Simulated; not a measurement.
# La on Al(111): change of the work function, part 3 of 4

How does La on the fcc site change the work function of Al(111) as the layer fills?

Plane-wave DFT, PBE, built-in PAW.

So far, work function, upper face (eV): step 2 (the clean slab) 4.02; step 3 (37 atoms, coverage 0.111 ML, cell 3x3) 2.42.

### Step 4. The covered slab, k-mesh 6×6×1, coverage 0.25 ML

System of this step: La/Al(111). The cell holds 17 atoms: 16 Al and 1 La. Its edges and angles: a = 5.728 Å, b = 5.728 Å, c = 27.904 Å, α = 90.0°, β = 90.0°, γ = 60.0°. Vacuum lies along c.

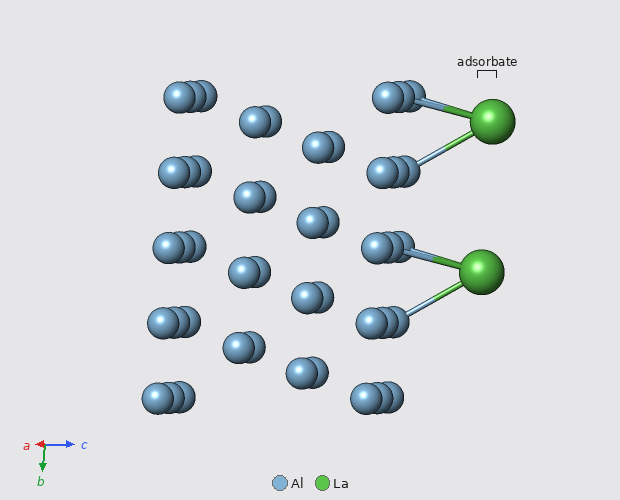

The cell of this step (aluminium light blue, lanthanum green). Bonds to atoms that aren't drawn are left out. 1×2×1 cells are drawn. Some periodic images of atoms are drawn too.

Another coverage, to see how the dipoles act on each other as their distance changes.

Contents of input.yaml:

```yaml
crystal:
  lattice:
    - [5.7275649276, 0.0, 0.0]
    - [2.8637824638, 4.9602167292, 0.0]
    - [0.0, 0.0, 27.9036684952]
  atoms:
    - { symbol: Al, position: [0.0, 0.0, 0.3225382355] }
    - { symbol: Al, position: [0.1666666667, 0.1666666667, 0.4063361272] }
    - { symbol: Al, position: [0.3333333333, 0.3333333333, 0.4882497696] }
    - { symbol: Al, position: [0.0, 0.0, 0.5718786497] }
    - { symbol: Al, position: [0.0, 0.5, 0.3225382355] }
    - { symbol: Al, position: [0.1666666667, 0.6666666667, 0.4063361272] }
    - { symbol: Al, position: [0.3333333333, 0.8333333333, 0.4882497696] }
    - { symbol: Al, position: [0.0, 0.5, 0.5718786497] }
    - { symbol: Al, position: [0.5, 0.0, 0.3225382355] }
    - { symbol: Al, position: [0.6666666667, 0.1666666667, 0.4063361272] }
    - { symbol: Al, position: [0.8333333333, 0.3333333333, 0.4882497696] }
    - { symbol: Al, position: [0.5, 0.0, 0.5718786497] }
    - { symbol: Al, position: [0.5, 0.5, 0.3225382355] }
    - { symbol: Al, position: [0.6666666667, 0.6666666667, 0.4063361272] }
    - { symbol: Al, position: [0.8333333333, 0.8333333333, 0.4882497696] }
    - { symbol: Al, position: [0.5, 0.5, 0.5718786497] }
    - { symbol: La, position: [0.1666666667, 0.1666666667, 0.6774617645] }
kpoints:
  mp_grid: { grid: [6, 6, 1] }
hamiltonian:
  xc: pbe
scf:
  occupations: { method: fermi_dirac, width: 0.1 }
  convergence: { dr2_threshold: 1.0e-08 }
efield:
  axis: 3
  dipole_correction: true
  ramp_position: 0.97
  ramp_width: 0.06
relax:
  f_tol: 0.02
  max_steps: 60
  constraints: [{ sites: [0, 1, 4, 5, 8, 9, 12, 13] }]
output:
  dos: { projected: true, e_range: [-8, 4] }
  write_potential: true
  write_density: true
  volumetric_format: npy
  elf: true
```

On the command line:

```console
> dft run input.yaml --threads 2 --pin off --max-ram 4096MiB --backend cpu --events-out ev --progress --plain --runs-dir out
```

Numbers of over 12 decimals in the logs are rounded to 6 here.

What it wrote:

```text
La: projections on atomic orbitals take those of the free atom [Kr 4d10] 4f0 5s2 5p6 5d1 6s2, of charge +0.00 (hamiltonian.pseudopotentials.projection_atoms); the dataset's partial waves leave at most 1.9e-5 of an orbital's norm unspanned inside its sphere
[...]
Crystal: 17 atoms, lattice volume = 792.742 Å³
Basis set: ecut = 420 eV, 15549 PW (Γ), exchange–correlation on 80×80×384 points (8 copies of the dense FFT grid, shifted against one another)
Bands: 47, of which v1, the nominal top of the filled ones, is band 30 counted from 1 (29 counted from 0)
Symmetry: 6 space group operations
[...]
k-points: 7 of 36 (time reversal used)
[...]
SCF iter   1: F=—  HF=-14846.738877 eV  |F-HF|=—  |Δ(HF+E_count)|=         —  Δρ=1.67e-2  dr2=2.71e1  ethr=1.77e-3  p=0.299 e·Å  D=6.82e-2 V/Å  ΔV_dip=-1.90 eV  dr2_dipole=1.45e1  V_vac-E_F(+/−)=2.26/4.17 eV  ⟨swp⟩=12.4  Hψ=2098  notcnv=0
[...]
SCF iter  12: F=-14846.392871 eV  HF=-14846.392871 eV  |F-HF|=4.19e-9  |Δ(HF+E_count)|=   1.87e-8  Δρ=5.15e-7  dr2=6.22e-9  ethr=1.69e-11  p=0.207 e·Å  D=4.73e-2 V/Å  ΔV_dip=-1.32 eV  dr2_dipole=1.30e-10  V_vac-E_F(+/−)=2.71/4.03 eV  ⟨swp⟩=12.9  Hψ=2912  notcnv=0
SCF 1 converged in 12 iterations: F = -14846.392871 eV  dr2 = 6.22e-9
[...]
relax step   1: F+E_penalty+E_count = -14846.39287113 eV  Δ(F+E_penalty+E_count) = +0.000e0 eV  max|allowed force component| = 1.658e0 eV/Å  Δτ_max = 0.0000 Å  (12 SCF iters, accepted)
[...]
SCF iter  10: F=-14846.729057 eV  HF=-14846.729057 eV  |F-HF|=3.80e-10  |Δ(HF+E_count)|=   4.33e-8  Δρ=4.73e-7  dr2=5.21e-9  ethr=5.41e-12  p=0.219 e·Å  D=5.01e-2 V/Å  ΔV_dip=-1.40 eV  dr2_dipole=9.33e-10  V_vac-E_F(+/−)=2.61/4.01 eV  ⟨swp⟩=10.7  Hψ=2878  notcnv=0
SCF 2 converged in 10 iterations: F = -14846.729057 eV  dr2 = 5.21e-9
relax step   2: F+E_penalty+E_count = -14846.72905749 eV  Δ(F+E_penalty+E_count) = -3.362e-1 eV  max|allowed force component| = 1.341e0 eV/Å  Δτ_max = 0.1948 Å  (10 SCF iters, accepted)
[...]
SCF iter  10: F=-14846.942452 eV  HF=-14846.942452 eV  |F-HF|=3.27e-10  |Δ(HF+E_count)|=   1.55e-8  Δρ=1.28e-7  dr2=3.55e-10  ethr=1.00e-12  p=0.238 e·Å  D=5.42e-2 V/Å  ΔV_dip=-1.51 eV  dr2_dipole=6.93e-11  V_vac-E_F(+/−)=2.48/4.00 eV  ⟨swp⟩=11.3  Hψ=2329  notcnv=0
SCF 3 converged in 10 iterations: F = -14846.942452 eV  dr2 = 3.55e-10
relax step   3: F+E_penalty+E_count = -14846.94245193 eV  Δ(F+E_penalty+E_count) = -2.134e-1 eV  max|allowed force component| = 4.338e-1 eV/Å  Δτ_max = 0.1948 Å  (10 SCF iters, accepted)
[...]
relax step   4: F+E_penalty+E_count = -14847.06148026 eV  Δ(F+E_penalty+E_count) = -1.190e-1 eV  max|allowed force component| = 2.856e-1 eV/Å  Δτ_max = 0.1986 Å  (10 SCF iters, accepted)
[...]
relax step   5: F+E_penalty+E_count = -14847.12372198 eV  Δ(F+E_penalty+E_count) = -6.224e-2 eV  max|allowed force component| = 1.956e-1 eV/Å  Δτ_max = 0.1908 Å  (9 SCF iters, accepted)
[...]
relax step   6: F+E_penalty+E_count = -14847.15596970 eV  Δ(F+E_penalty+E_count) = -3.225e-2 eV  max|allowed force component| = 1.038e-1 eV/Å  Δτ_max = 0.1997 Å  (10 SCF iters, accepted)
[...]
relax step   7: F+E_penalty+E_count = -14847.16756218 eV  Δ(F+E_penalty+E_count) = -1.159e-2 eV  max|allowed force component| = 4.600e-2 eV/Å  Δτ_max = 0.1952 Å  (9 SCF iters, accepted)
[...]
relax step   8: F+E_penalty+E_count = -14847.16759966 eV  Δ(F+E_penalty+E_count) = -3.748e-5 eV  max|allowed force component| = 2.678e-2 eV/Å  Δτ_max = 0.0155 Å  (7 SCF iters, accepted)
SCF iter   1: F=—  HF=-14847.168148 eV  |F-HF|=—  |Δ(HF+E_count)|=         —  Δρ=1.87e-4  dr2=1.26e-3  ethr=8.41e-5  p=0.248 e·Å  D=5.67e-2 V/Å  ΔV_dip=-1.58 eV  dr2_dipole=1.15e-5  V_vac-E_F(+/−)=2.38/3.96 eV  ⟨swp⟩=2.6  Hψ=663  notcnv=0
[...]
SCF iter   7: F=-14847.168160 eV  HF=-14847.168160 eV  |F-HF|=1.10e-9  |Δ(HF+E_count)|=   1.13e-8  Δρ=3.25e-7  dr2=3.75e-9  ethr=1.69e-11  p=0.248 e·Å  D=5.66e-2 V/Å  ΔV_dip=-1.58 eV  dr2_dipole=7.31e-15  V_vac-E_F(+/−)=2.38/3.96 eV  ⟨swp⟩=11.9  Hψ=2400  notcnv=0
SCF 9 converged in 7 iterations: F = -14847.168160 eV  dr2 = 3.75e-9
relax step   9: F+E_penalty+E_count = -14847.16816005 eV  Δ(F+E_penalty+E_count) = -5.604e-4 eV  max|allowed force component| = 7.854e-3 eV/Å  Δτ_max = 0.0102 Å  (7 SCF iters, accepted)
[...]
SCF converged after 7 iterations
Free energy (F): -14847.168160 eV
[...]
Internal energy: -14846.845875 eV  (E = F + TS)
E sigma→0 (E₀):  -14847.007017 eV
Entropy (-TS):   -0.322285 eV (-18.958 meV/atom)
Fermi energy:    1.272444 eV
Dipole field:    D = 0.056609 V/Å  (p = 0.248000 e·Å, saw-weighted, corrected)
Work function:   Φ+ = 2.3799 eV   Φ− = 3.9594 eV
[...]
--- Forces (eV/Å), atoms counted from 1 ---
  atom   1  Al     0.01616670     0.00933385     0.02004544
  atom   2  Al     0.00000000     0.00000000     0.05994947
  atom   3  Al    -0.00088071    -0.00050848    -0.00063445
  atom   4  Al    -0.00132018    -0.00076221    -0.00275758
  atom   5  Al     0.00000000    -0.01866770     0.02004544
  atom   6  Al    -0.02823912     0.01630386    -0.05908000
  atom   7  Al    -0.00000000     0.00101696    -0.00063445
  atom   8  Al    -0.00000000     0.00152442    -0.00275758
  atom   9  Al    -0.01616670     0.00933385     0.02004544
  atom  10  Al     0.00000000    -0.03260772    -0.05908000
  atom  11  Al     0.00088071    -0.00050848    -0.00063445
  atom  12  Al     0.00132018    -0.00076221    -0.00275758
  atom  13  Al    -0.00000000     0.00000000     0.06034466
  atom  14  Al     0.02823912     0.01630386    -0.05908000
  atom  15  Al     0.00000000    -0.00000000    -0.00029040
  atom  16  Al    -0.00000000    -0.00000000    -0.00060720
  atom  17  La    -0.00000000     0.00000000     0.00785360
  max |Σ_I F_I| component: 2.97e-5 eV/Å
--- Band table (eV; the first three rows and the last of 7) ---
  k-point 0: bands = [... 26 lower, -0.8184, 0.1455, 0.6087, 0.6087, 0.8485, 0.8485, 0.9733, 1.2403, ... 13 higher]
  k-point 1: bands = [... 26 lower, -0.0581, 0.1714, 0.3157, 0.4790, 1.0022, 1.2969, 1.5451, 1.6298, ... 13 higher]
  k-point 2: bands = [... 26 lower, 0.6258, 0.8744, 1.1683, 1.2501, 1.5793, 1.7226, 1.8667, 1.9897, ... 13 higher]
  k-point 6: bands = [... 26 lower, 0.5584, 0.5857, 1.7147, 1.7727, 2.0095, 2.1091, 2.1099, 2.2330, ... 13 higher]
--- Relaxed structure (9 steps of the walk, 9 accepted, 0 SCFs on fresh bases) ---
  F+E_penalty+E_count = -14847.16816005 eV   max|allowed force component| = 7.854e-3 eV/Å
  atoms:
    - { symbol: Al, position: [-1.7959490104491815e-17, -1.7959490104491818e-17, 0.322538] }
    - { symbol: Al, position: [0.166667, 0.166667, 0.406336] }
    - { symbol: Al, position: [0.337657, 0.337657, 0.487994] }
    - { symbol: Al, position: [-0.00255718, -0.00255718, 0.568859] }
    - { symbol: Al, position: [2.7755575615628914e-17, 0.500000, 0.322538] }
    - { symbol: Al, position: [0.166667, 0.666667, 0.406336] }
    - { symbol: Al, position: [0.337657, 0.824686, 0.487994] }
    - { symbol: Al, position: [-0.00255718, 0.505114, 0.568859] }
    - { symbol: Al, position: [0.500000, -1.7959490104491818e-17, 0.322538] }
    - { symbol: Al, position: [0.666667, 0.166667, 0.406336] }
    - { symbol: Al, position: [0.824686, 0.337657, 0.487994] }
    - { symbol: Al, position: [0.505114, -0.00255718, 0.568859] }
    - { symbol: Al, position: [0.5, 0.500000, 0.322538] }
    - { symbol: Al, position: [0.666667, 0.666667, 0.406336] }
    - { symbol: Al, position: [0.833333, 0.833333, 0.488090] }
    - { symbol: Al, position: [0.5, 0.500000, 0.604550] }
    - { symbol: La, position: [0.166667, 0.166667, 0.657974] }
```

Elapsed: 2.3 min, on 2 threads of Intel Xeon Platinum 8259CL at 2.50GHz (Skylake/Cascade Lake), shared host; peak memory 1.1 GiB; 4.5 min of CPU time.

Relaxation path:

| step | energy less that of the first step (eV) | largest force component (eV/Å) |
| --- | --- | --- |
| 1 | 0.0000 | 1.6582 |
| 2 | -0.3362 | 1.3414 |
| 3 | -0.5496 | 0.4338 |
| 4 | -0.6686 | 0.2856 |
| 5 | -0.7309 | 0.1956 |
| 6 | -0.7631 | 0.1038 |
| 7 | -0.7747 | 0.0460 |
| 8 | -0.7747 | 0.0268 |
| 9 | -0.7753 | 0.0079 |

Forces are held to the 6 operations that the run works with; a distortion that breaks them can't arise in this run.

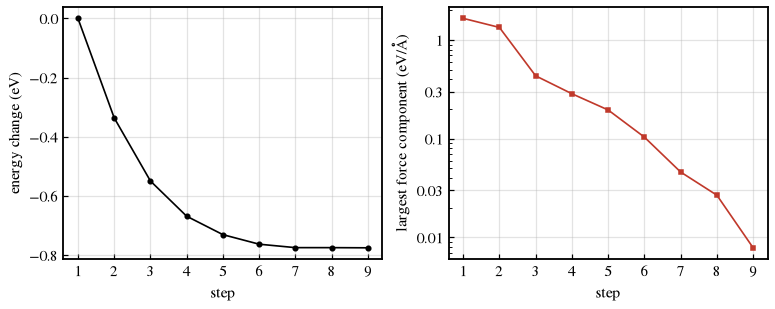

Energy and largest force along the relaxation.

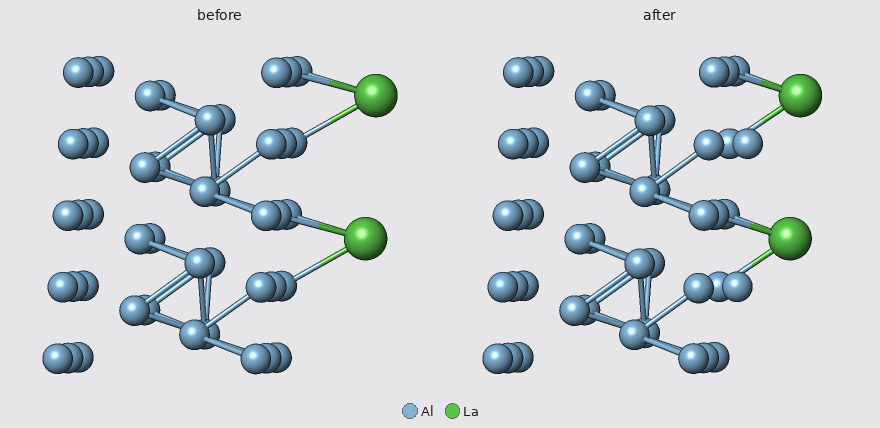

Before and after, at one scale. Bonds to atoms that aren't drawn are left out.

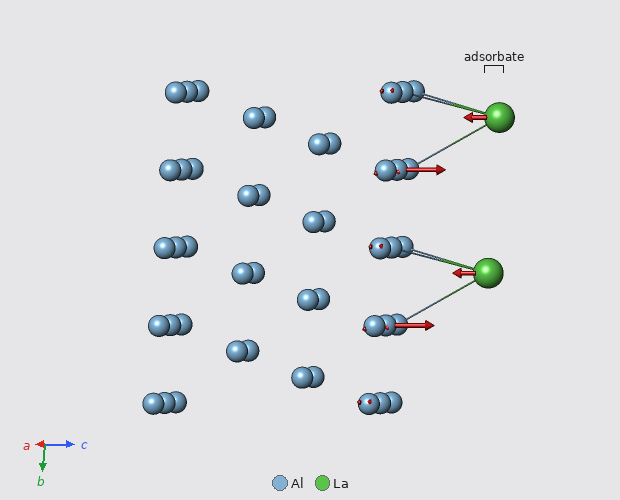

Displacements in the relaxation, exaggerated; the longest in the cell stands for 0.91 Å. Bonds to atoms that aren't drawn are left out. 1×2×1 cells are drawn. Some periodic images of atoms are drawn too.

The atoms that moved most (Å):

| atom | dx | dy | dz | length |
| --- | --- | --- | --- | --- |
| Al16 | 0.000 | 0.000 | 0.912 | 0.912 |
| La17 | 0.000 | 0.000 | -0.544 | 0.544 |
| Al4 | -0.022 | -0.013 | -0.084 | 0.088 |
| Al8 | 0.000 | 0.025 | -0.084 | 0.088 |
| Al12 | 0.022 | -0.013 | -0.084 | 0.088 |
| Al7 | 0.000 | -0.043 | -0.007 | 0.043 |
| Al3 | 0.037 | 0.021 | -0.007 | 0.043 |
| Al11 | -0.037 | 0.021 | -0.007 | 0.043 |

The relaxed structure:

```xyz
17
Lattice="5.7276 0.0000 0.0000 2.8638 4.9602 0.0000 0.0000 0.0000 27.9037" Properties=species:S:1:pos:R:3
Al    0.0000    0.0000    9.0000
Al    1.4319    0.8267   11.3383
Al    2.9009    1.6749   13.6168
Al   -0.0220   -0.0127   15.8732
Al    1.4319    2.4801    9.0000
Al    2.8638    3.3068   11.3383
Al    4.2957    4.0906   13.6168
Al    1.4319    2.5055   15.8732
Al    2.8638    0.0000    9.0000
Al    4.2957    0.8267   11.3383
Al    5.6904    1.6749   13.6168
Al    2.8858   -0.0127   15.8732
Al    4.2957    2.4801    9.0000
Al    5.7276    3.3068   11.3383
Al    7.1595    4.1335   13.6195
Al    4.2957    2.4801   16.8692
La    1.4319    0.8267   18.3599
```

This step gave:

```yaml
energy_at_zero_smearing: -14847.0070 eV
work_function_upper_face: 2.380 eV
work_function_lower_face: 3.959 eV
dipole_along_the_normal: 0.2480 e·Å
step_between_the_vacuum_levels: -1.580 eV
```

Running mean over 2.338 Å of the planar mean; the ramp of the sawtooth is left out. Table of electron's electrostatic potential energy less the Fermi level by z:

| z (Å) | electron's electrostatic potential energy less the Fermi level (eV) |
| --- | --- |
| 4 | 3.96 |
| 6 | 3.87 |
| 8 | -1.37 |
| 10 | -4.57 |
| 12 | -4.78 |
| 14 | -4.54 |
| 16 | -3.87 |
| 18 | -2.81 |
| 20 | 0.872 |
| 22 | 2.33 |
| 24 | 2.38 |

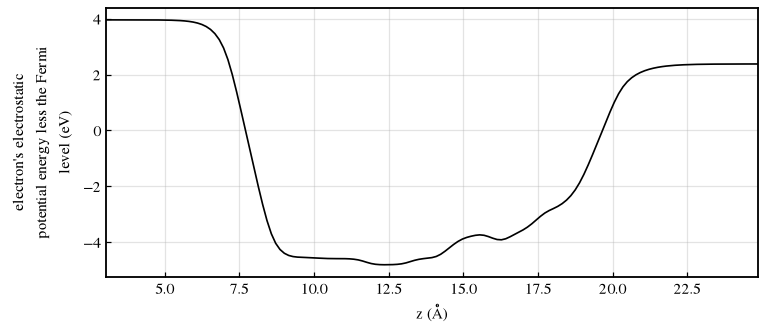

Electron's electrostatic potential energy less the Fermi level against z.

(Continued in part 4 of 4.)

[Logs are printed without paths, hosts, clocks, repeated set-up lines and the standing remarks that a program may print on its own settings, such as how far it seeks lower states.]

[Hosts, paths, dates, database ids (printed as entryN), source tags and the programs' standing remarks are cut or masked in the printed files.]

[Maps of the electrostatic potential energy from the program leave out the sawtooth potential of an applied field or a dipole correction, so their vacuum need not be flat; planar profiles and work functions include it.]
